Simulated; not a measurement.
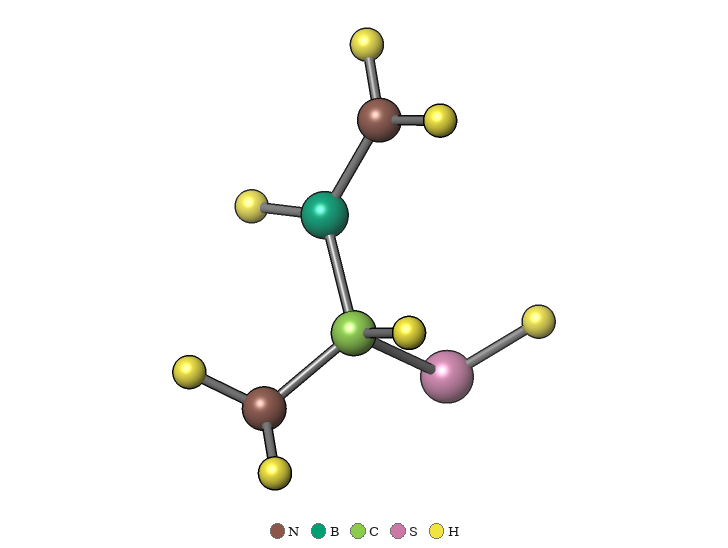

The picture comes from a calculation with the program.

A ball-and-stick model of a molecule. Every bond is drawn as one stick, whatever its order.

Question: Which formula does it have?

Answer: CH7BN2S, 12 atoms: 1 carbon, 7 hydrogen, 1 boron, 2 nitrogen and 1 sulfur.

Question: Give the symmetry (Schoenflies symbol).

Answer: C1.

Question: Count the bonded pairs by element.

Answer: 4 N–H, 1 B–N, 1 C–B, 1 C–N, 1 C–S, 1 B–H, 1 C–H, 1 S–H.

Question: What is its SMILES?

Answer: NB[C@@H](N)S

The run behind this (12 atoms in its input) took 25 s of wall time on 4 threads (processor not recorded). The program was a development build.
